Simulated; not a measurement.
**Ga₂SbP₃: density, localisation and related maps**

The calculation's input:

```
crystal:
  lattice:
    - [-1.9177118192, 6.9107900162, 2.4602910569]
    - [1.9177118192, -6.9107900162, 2.4602910569]
    - [1.9177118192, 6.9107900162, -2.4602910569]
  atoms:
    - { symbol: Ga, position: [0.410837457, 0.2435082643, 0.1673291928] }
    - { symbol: Ga, position: [0.0761790715, 0.2435082643, 0.8326708072] }
    - { symbol: Sb, position: [0.6922657345, 0.1922657345, 0.5] }
    - { symbol: P, position: [0.3333084577, 0.0167113801, 0.3165970777] }
    - { symbol: P, position: [0.7001143024, 0.0167113801, 0.6834029223] }
    - { symbol: P, position: [0.0462929669, 0.0462929669, 0.0] }
kpoints:
  mp_grid: { grid: [10, 10, 10] }
  band_path:
    path:
      - [0.0, 0.0, 0.0]
      - [0.5, -0.5, 0.5]
      - [0.2692509118, -0.2692509118, 0.7307490882]
      - [-0.2692509118, 0.2692509118, 0.2692509118]
      - [0.281685283, 0.281685283, -0.281685283]
      - [0.718314717, -0.281685283, 0.281685283]
      - [0.0, 0.5, 0.0]
      - [0.25, 0.25, 0.25]
      - [0.5, 0.0, 0.0]
    npoints: 1
hamiltonian:
  xc: r2scan
  dispersion: rvv10
scf:
  occupations: { method: fermi_dirac, width: 0.03 }
  n_extra_bands: 5
output:
  forces: true
  stress: true
  eigenvalues: true
  write_density: true
  write_potential: true
  elf: true
  volumetric_format: npy
```

Run with:

```sh
dft run input.yaml --threads 2 --pin off --max-ram 29491MiB --backend cpu --events-out ev --progress --plain --runs-dir out
```

Below, planes, directions and counts refer to the conventional cell (a = 3.84 Å, b = 13.82 Å, c = 4.92 Å, α = 90.00°, β = 90.00°, γ = 90.00°).

Space group Imm2; a cell that goes back to a database of computed crystals (as listed there, or changed since), not necessarily the ambient phase; started from the Cu2GeS3-44 prototype, which need not be the ambient phase.

Computed with DFT, r2SCAN+rVV10, plane waves, PAW.

The density is the valence pseudo-density of a PAW calculation; it isn't the true density close to the nuclei.

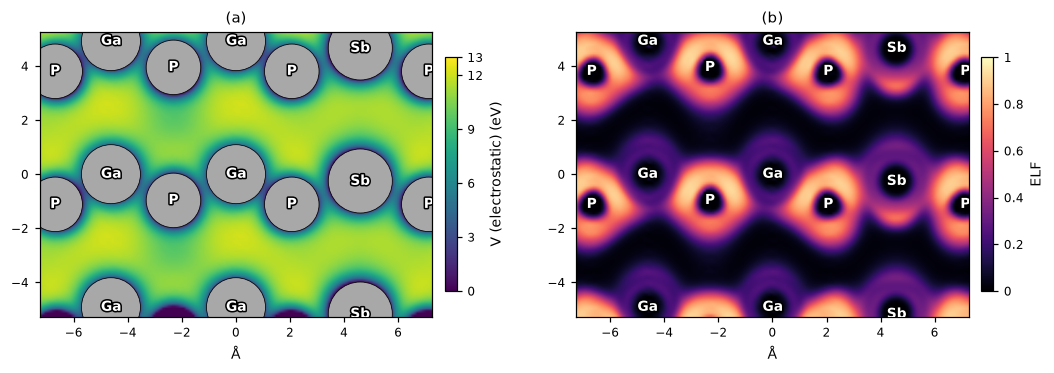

Figure 1. (a) electrostatic potential (local pseudopotential plus Hartree) felt by an electron; (b) ELF on the (100) plane of the conventional cell. Grey discs cover the atomic cores in the potential map.

Question: What does the map show?

Answer:
- The plane passes through Ga, Sb and P nuclei.
- Ga–P (2.35 Å): the ELF peaks at about 0.90 in the valence shell of P, 0.8 Å from its nucleus, and is about 0.75 at the midpoint.
- Ga–P (2.51 Å): the ELF peaks at about 0.90 in the valence shell of P, 0.9 Å from its nucleus, and is about 0.75 at the midpoint.
- Sb–P (2.68 Å): the ELF peaks at about 0.85 in the valence shell of P, 0.8 Å from its nucleus, and is about 0.60 at the midpoint.
- Outside the cores the potential energy rises away from the atoms and is highest about 2.3 Å from the nearest atoms; its zero is arbitrary.

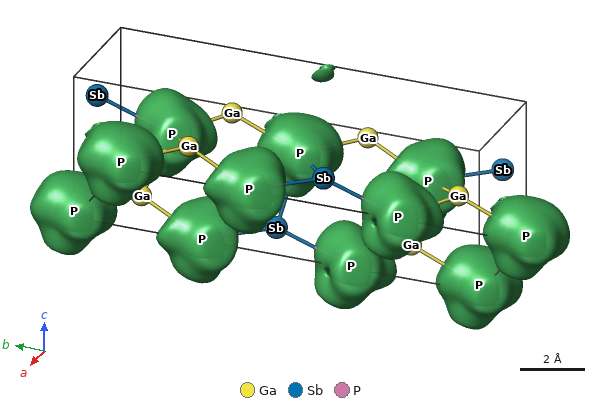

Figure 2. Isosurface of the electron localisation function at 0.65 (green), seen at an oblique angle. Core shells and regions of very low density are left out. Sticks mark near contacts.

Question: Where are the electrons localised?

Answer: The surface consists of six regions on P in which the atom's valence shell and bonds are merged and two lobes on Sb, pointing away from the bonds (lone pairs), counted in one cell of 12 atoms. Any copies at cell faces, edges or corners count once. Along the contacts the grid gives the following. Sb–P (2.59 Å): the ELF peaks at about 0.90 in the valence shell of P, 0.9 Å from its nucleus, and is about 0.75 at the midpoint.

Timing: the r2SCAN+rVV10 single point behind this (6 atoms in its input) took 1.7 min (wall time) on 2 threads of AMD EPYC 7R13 (Zen 3), with a peak memory of 1.4 GiB. The host was shared, so the time is rough. The program was a development build.
